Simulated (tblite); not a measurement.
BH4 (charge −1): molecular dynamics

BH4 (borohydride), charge −1, SMILES [BH4-], computed with GFN2-xTB Langevin dynamics, gas phase (tblite 0.8.0).

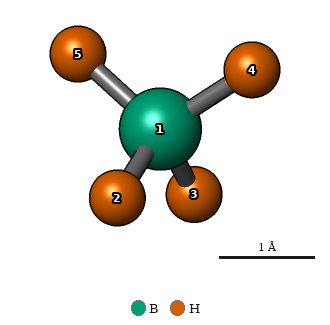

**Figure 1.** The starting structure (ball-and-stick view, seen at a tilt; atoms are numbered from 1 in the order of the input).

Key numbers

```tsv
quantity	value
outcome	finished
mean temperature over the second half	314 K
trajectory	25 frames kept, 12600 fs
hardware	1 CPU thread, shared host
wall time	12 s
peak memory	0.27 GiB
```

Input file
```
{"job": {"dt": 1.5, "steps": 8000, "equilibration": 400, "friction": 0.005, "h_mass": 4.0, "temperature": 300, "xc": "GFN2-xTB", "basis": "xTB", "kind": "md"}, "charge": -1, "multiplicity": 1}
B      0.006930     0.002270    -0.013699
H      0.006881     0.282313     1.182618
H      1.058109    -0.564838    -0.301803
H     -0.097036     1.031995    -0.675755
H     -0.940396    -0.740330    -0.260102
```

The first line tells a small driver script what to run in tblite; the rest is the geometry in Å.

Launched with:
```bash
OMP_NUM_THREADS=1 python <driver script> task.json out
```

What the program printed
```
t/fs     T/K   E - E0/eV
     0.0    244.2    -0.0000
   525.0    244.7     0.2412
  1050.0    229.2     0.1586
  1575.0    373.0     0.0633
  2100.0    328.8     0.1320
  2625.0    254.6     0.1613
  3150.0    589.1     0.0893
  3675.0    299.4     0.0189
  4200.0    212.7     0.1002
  4725.0    434.5     0.1234
  5250.0    316.3     0.0814
  5775.0    214.5     0.0801
  6300.0    337.2     0.0443
  6825.0    306.5     0.1721
  7350.0    364.5     0.1577
  7875.0    161.6     0.1371
  8400.0    419.6     0.1137
  8925.0    358.2     0.2936
  9450.0    268.6     0.0762
  9975.0    332.1     0.0742
 10500.0    309.2     0.1579
 11025.0    154.6     0.0273
 11550.0    414.7     0.0257
 12075.0    144.1     0.3297
 12600.0    507.0     0.1516
```

Trajectory as extended XYZ (Å, eV, eV/Å), 25 frames, from step=0 to step=8400
```
5
Properties=species:S:1:pos:R:3:forces:R:3 step=0 time_fs=0.0 energy=-93.85832 temperature=244.2
B     0.0069    0.0023   -0.0137    0.0000   0.0000   0.0000
H     0.0069    0.2823    1.1826    0.0010   0.0010   0.0000
H     1.0581   -0.5648   -0.3018    0.0000  -0.0020   0.0010
H    -0.0970    1.0320   -0.6758   -0.0010   0.0020   0.0010
H    -0.9404   -0.7403   -0.2601    0.0000  -0.0010  -0.0010
5
Properties=species:S:1:pos:R:3:forces:R:3 step=350 time_fs=525.0 energy=-93.61712 temperature=244.7
B     0.7805   -1.1205    1.3063   -0.3800   1.3480  -1.0420
H     1.7587   -1.2947    0.6780    0.7390  -0.6650  -1.0570
H    -0.2393   -1.6622    0.7997    0.5040   0.0310   0.5500
H     0.6718    0.1362    1.2027   -0.4410  -0.1330   0.1540
H     1.1245   -1.3324    2.3936   -0.4210  -0.5810   1.3940
5
Properties=species:S:1:pos:R:3:forces:R:3 step=700 time_fs=1050.0 energy=-93.69972 temperature=229.2
B     0.7481   -1.9604    3.7853    0.7940  -0.6990  -0.5550
H     1.0049   -3.1087    3.3312   -0.0740   0.2250   0.0820
H     0.5057   -1.2594    2.7543   -0.0270  -0.1010   0.8130
H     1.8796   -1.5961    4.3375   -1.1270   0.0250  -0.1810
H    -0.2160   -2.1302    4.5529    0.4340   0.5490  -0.1590
5
Properties=species:S:1:pos:R:3:forces:R:3 step=1050 time_fs=1575.0 energy=-93.79505 temperature=373.0
B     0.4787   -1.9753    4.2514    0.5750  -0.1330   0.2400
H    -0.5119   -2.0390    3.6334   -1.1920  -0.2060  -0.4110
H     0.7260   -3.0655    4.7929   -0.0720   0.2230   0.0790
H     0.3910   -1.0554    5.0531    0.1250  -0.0410   0.1800
H     1.3372   -1.7452    3.4323    0.5650   0.1590  -0.0880
5
Properties=species:S:1:pos:R:3:forces:R:3 step=1400 time_fs=2100.0 energy=-93.72636 temperature=328.8
B     0.8791   -2.3722    3.7844   -0.7420  -1.2410  -0.5580
H     0.3729   -1.3151    3.9117   -0.0250   0.8550   0.2850
H     1.7550   -2.6585    4.5465    0.7320   0.3840   0.0140
H     1.1063   -2.5677    2.5785    0.4880   0.1380   0.1880
H     0.0225   -3.2178    4.0429   -0.4540  -0.1370   0.0720
5
Properties=species:S:1:pos:R:3:forces:R:3 step=1750 time_fs=2625.0 energy=-93.69703 temperature=254.6
B     0.8241   -2.5007    3.1511    0.1560  -0.6210  -0.2520
H     1.4721   -1.5674    3.6519    0.0790  -0.3920  -0.2930
H     1.0264   -3.5861    3.7048    0.3920   0.1760   0.2040
H     1.1409   -2.7481    1.8833   -0.4970   0.6340   0.9380
H    -0.3563   -2.2897    3.3935   -0.1310   0.2030  -0.5980
5
Properties=species:S:1:pos:R:3:forces:R:3 step=2100 time_fs=3150.0 energy=-93.76900 temperature=589.1
B    -0.8775   -1.6061    3.0275    0.7720  -0.2360  -0.4330
H    -0.4584   -0.6280    3.6475   -0.5920  -0.0340   0.2370
H    -2.0963   -1.8413    3.0256    0.3560   0.4120   0.1240
H    -0.2788   -2.6089    3.4992   -0.2020   0.2390  -0.2640
H    -0.4563   -1.3874    1.8463   -0.3340  -0.3810   0.3350
5
Properties=species:S:1:pos:R:3:forces:R:3 step=2450 time_fs=3675.0 energy=-93.83939 temperature=299.4
B    -2.1933    0.5480    3.6240    0.6360   0.0750   0.1400
H    -1.7735    1.5844    3.0921   -0.0690  -0.1310  -0.0480
H    -3.1676    0.8330    4.3046    0.0020  -0.1510   0.0570
H    -1.2515    0.0860    4.3316   -0.4260   0.1720  -0.0880
H    -2.4565   -0.2898    2.7758   -0.1420   0.0350  -0.0610
5
Properties=species:S:1:pos:R:3:forces:R:3 step=2800 time_fs=4200.0 energy=-93.75815 temperature=212.7
B    -0.4838   -0.4897    2.4618    0.9420   1.0950   0.0190
H     0.8039   -0.4275    2.2950   -0.7160  -0.3050   0.1340
H    -0.7480    0.5423    3.1547   -0.1240  -0.2320  -0.5490
H    -0.8019   -1.4152    3.1488   -0.0290  -0.5280  -0.1160
H    -0.9904   -0.4624    1.3253   -0.0720  -0.0310   0.5110
5
Properties=species:S:1:pos:R:3:forces:R:3 step=3150 time_fs=4725.0 energy=-93.73494 temperature=434.5
B     0.3034   -0.6657    2.8503    0.0660  -1.4630   1.4260
H     1.5453   -0.6436    2.9816   -0.3690  -0.0010  -0.0090
H    -0.0860    0.1782    2.1666   -0.4060   1.0210  -0.6590
H    -0.2693   -0.6724    3.9952    0.4170   0.5430  -0.2860
H    -0.0735   -1.7629    2.4417    0.2910  -0.1000  -0.4730
5
Properties=species:S:1:pos:R:3:forces:R:3 step=3500 time_fs=5250.0 energy=-93.77689 temperature=316.3
B    -1.0151    2.0079    3.3869   -0.7990   0.2050   0.5810
H    -0.4152    1.6611    4.4143    0.0020   0.1860  -0.1760
H    -1.1666    3.2680    3.3715    0.4430  -0.5350  -0.1540
H    -2.2205    1.5782    3.5221    0.6760  -0.0760  -0.3530
H    -0.4282    1.5514    2.4042   -0.3220   0.2200   0.1010
5
Properties=species:S:1:pos:R:3:forces:R:3 step=3850 time_fs=5775.0 energy=-93.77817 temperature=214.5
B     0.2614    3.0875    4.5508   -0.3440   0.6520   0.5970
H    -0.9383    2.9365    4.8477    0.0030   0.1370  -0.5710
H     0.5434    3.0018    3.3571   -0.2560   0.0340   0.1810
H     0.8086    2.2526    5.1994    0.6290  -0.5110   0.1620
H     0.5982    4.2125    5.0300   -0.0310  -0.3120  -0.3700
5
Properties=species:S:1:pos:R:3:forces:R:3 step=4200 time_fs=6300.0 energy=-93.81397 temperature=337.2
B     0.2163    2.2563    6.0980    0.0410  -0.0160  -0.1560
H    -0.5045    2.0762    5.0991    0.0840  -0.1150   0.2740
H    -0.3471    3.0600    6.8669    0.2490  -0.2470  -0.1380
H     1.2954    2.6681    5.7130    0.0890   0.4800  -0.0920
H     0.5093    1.2026    6.6561   -0.4640  -0.1030   0.1120
5
Properties=species:S:1:pos:R:3:forces:R:3 step=4550 time_fs=6825.0 energy=-93.68617 temperature=306.5
B    -0.2561    4.1117    8.3155   -0.1640   0.3710  -0.3440
H    -1.1060    3.2430    7.9900    0.1580   0.6300  -0.2100
H     0.8078    3.9523    7.6100   -0.7140   0.2680   0.4660
H    -0.0561    3.9293    9.4719    0.5060  -0.2500   0.6210
H    -0.6988    5.3569    8.3006    0.2140  -1.0180  -0.5330
5
Properties=species:S:1:pos:R:3:forces:R:3 step=4900 time_fs=7350.0 energy=-93.70065 temperature=364.5
B     1.4643    4.6571    8.6200   -0.5600  -0.0570  -0.2560
H     2.0437    4.4087    9.6517   -0.1750   0.3880   0.4880
H     0.2027    4.9536    8.7274    0.7380  -0.6390   0.1680
H     1.7137    3.7000    7.9217   -0.5400  -0.4710  -0.3410
H     1.9270    5.5778    8.0298    0.5370   0.7790  -0.0590
5
Properties=species:S:1:pos:R:3:forces:R:3 step=5250 time_fs=7875.0 energy=-93.72117 temperature=161.6
B     3.2273    5.4158    8.4633    1.6110   0.1630   0.2400
H     3.0459    6.2516    9.3178    0.1170   0.3910   0.2050
H     3.6547    5.9473    7.4132   -0.6280  -0.1900   0.1160
H     2.2907    4.7327    8.4470   -1.1860  -0.5360  -0.7070
H     4.1540    4.6584    8.8307    0.0860   0.1720   0.1460
5
Properties=species:S:1:pos:R:3:forces:R:3 step=5600 time_fs=8400.0 energy=-93.74465 temperature=419.6
B     3.2250    6.2274   10.8100   -0.3320   0.1980  -0.2280
H     3.0941    5.8418   11.9525   -0.3810  -0.2840   0.1130
H     4.1622    7.0494   10.9070   -0.3690  -0.0720  -0.5670
H     2.0952    6.7439   10.3606    0.9790  -0.1690   0.4480
H     3.4975    5.2716   10.0582    0.1030   0.3280   0.2340
5
Properties=species:S:1:pos:R:3:forces:R:3 step=5950 time_fs=8925.0 energy=-93.56471 temperature=358.2
B     4.7752    6.6216   11.6948    0.2720  -0.4350  -0.3380
H     4.7697    6.2715   12.8785   -0.4740   0.2500  -0.1110
H     5.0693    5.6706   11.0434   -0.3160  -1.2990  -0.3800
H     5.8191    7.2157   11.5034   -0.2380   1.2420   0.1480
H     3.6838    7.0495   11.1800    0.7560   0.2420   0.6810
5
Properties=species:S:1:pos:R:3:forces:R:3 step=6300 time_fs=9450.0 energy=-93.78210 temperature=268.6
B     5.8489    7.3138   11.2936   -1.2520   0.0580  -0.2830
H     5.9864    6.4935   10.3642   -0.0910   0.0230   0.4210
H     5.8268    6.8047   12.4164    0.3110  -0.0560  -0.2670
H     4.6679    7.8724   11.1633    0.7200  -0.2990  -0.0640
H     6.6790    8.1657   11.1594    0.3120   0.2730   0.1920
5
Properties=species:S:1:pos:R:3:forces:R:3 step=6650 time_fs=9975.0 energy=-93.78408 temperature=332.1
B     5.4638    7.5932   10.9795   -0.0010  -0.2340  -1.1380
H     5.9450    8.3205   11.7940    0.0850   0.3500   0.2770
H     6.3027    6.7105   10.6789   -0.1970   0.2950  -0.0340
H     5.1483    8.2727    9.8828    0.2460  -0.5120   0.8630
H     4.4740    7.0267   11.4061   -0.1330   0.1010   0.0310
5
Properties=species:S:1:pos:R:3:forces:R:3 step=7000 time_fs=10500.0 energy=-93.70045 temperature=309.2
B     5.6140    8.3807   10.5527   -1.0360   0.5240  -0.6130
H     5.5890    8.1538   11.7588    0.4020   0.2600  -0.1690
H     6.5299    7.9582    9.9137    0.8710   0.0610   0.2490
H     5.3919    9.6293   10.2291    0.3460  -0.7170   0.5170
H     4.6807    7.7719   10.0621   -0.5840  -0.1280   0.0150
5
Properties=species:S:1:pos:R:3:forces:R:3 step=7350 time_fs=11025.0 energy=-93.83098 temperature=154.6
B     5.8100    9.7551   11.4446   -0.1460   0.4550   0.0680
H     4.5893    9.6130   11.2691    0.2070   0.0070  -0.0030
H     6.0888   10.9724   11.4040   -0.0610  -0.2160  -0.3360
H     6.4376    9.1123   10.5995   -0.0380   0.1390   0.1550
H     6.0997    9.4252   12.5785    0.0370  -0.3850   0.1160
5
Properties=species:S:1:pos:R:3:forces:R:3 step=7700 time_fs=11550.0 energy=-93.83264 temperature=414.7
B     7.1316    8.9021   12.8235   -0.2450   0.6740   0.1060
H     7.0785    7.7827   12.4066    0.0570  -0.4230  -0.2590
H     7.3281    9.7252   11.9399    0.1160  -0.0750  -0.3130
H     8.0202    9.0269   13.6415    0.1310  -0.0850   0.2550
H     6.0488    9.2067   13.3197   -0.0600  -0.0900   0.2110
5
Properties=species:S:1:pos:R:3:forces:R:3 step=8050 time_fs=12075.0 energy=-93.52857 temperature=144.1
B     5.8409    7.6064   12.5948   -1.0700   0.7580  -0.1830
H     6.5637    7.6425   13.5204    0.7040  -0.1960   0.5180
H     4.7844    8.1047   12.8878   -1.0940  -0.3700   0.9390
H     5.6673    6.5850   12.0421   -0.0200  -1.1460  -0.0360
H     6.0633    8.3903   11.7644    1.4790   0.9530  -1.2380
5
Properties=species:S:1:pos:R:3:forces:R:3 step=8400 time_fs=12600.0 energy=-93.70671 temperature=507.0
B     5.4760    7.7511   13.3530    1.8250  -0.0510  -0.5470
H     5.2529    8.9791   13.2409    0.0350  -0.6000   0.1290
H     6.6310    7.5189   13.9428   -0.6220   0.5040  -0.2770
H     5.6137    7.1912   12.2457   -0.1360   0.3910   0.0030
H     4.7090    7.1221   13.9513   -1.1020  -0.2440   0.6920
```

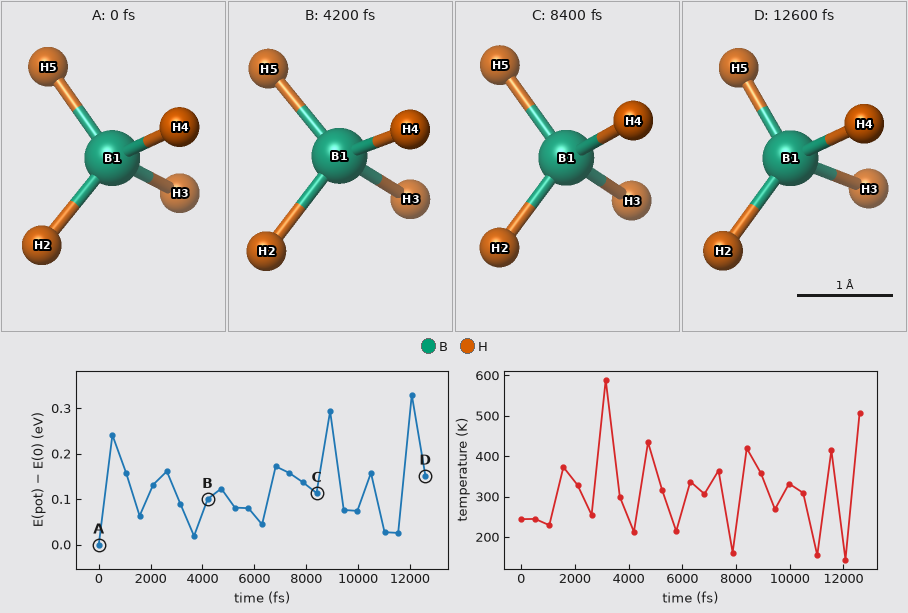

**Figure 2.** Frames of the molecular dynamics (ball-and-stick, seen at a tilt) above the curves, on which the letters mark them. The trajectory kept here has 25 frames over 12600 fs. The temperature starts at 244 K, ranges from 144 to 589 K and averages 314 K over the second half. The potential energy ends 0.152 eV above its first value. After an unweighted best fit of the last frame on the first, the root-mean-square displacement is 0.06 Å.

Hardware: one thread of Arm Neoverse V1. The machine was shared with other jobs.
